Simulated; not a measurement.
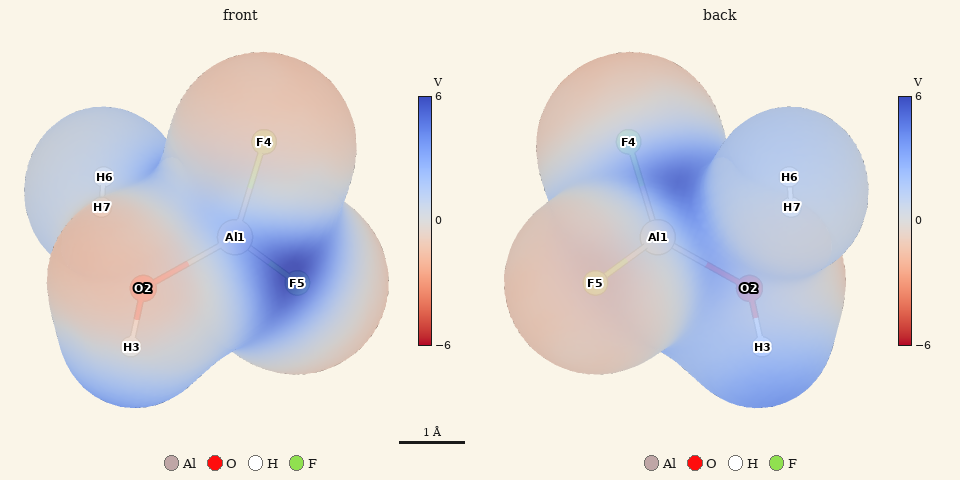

The picture shows: AlF2HO···H2. The electrostatic potential painted on the density surface at 0.004 e/bohr³, seen from the front and from behind; red is negative and blue positive.

Not at a stationary point (largest force 1.9 eV/Å).

Level of theory: RKS PBE-D4/def2-SVP.

```xyz
7

Al   -0.0370   -0.2171    0.1079
O    -0.0051   -0.3399    1.8513
H    -0.8564   -0.4173    2.3147
F     1.4031   -0.2519   -0.7204
F    -1.4582   -0.1509   -0.7579
H     0.1110    2.4135    0.9126
H     0.0812    1.8108    1.3178
```

Question: Describe the electrostatic potential map.

Answer: The most negative region (about −1.5 V, or −35 kcal/mol for a unit charge) lies over O2, the most positive (about +5.7 V, or +131 kcal/mol for a unit charge) over Al1. O2 is a likely acceptor of a hydrogen bond.

The PBE-D4/def2-SVP relaxation behind this (7 atoms in its input) needed 18 s (wall time) on one thread of Arm Neoverse V1, with a peak memory of 0.13 GiB. The host was shared with other jobs. The program was a development build.
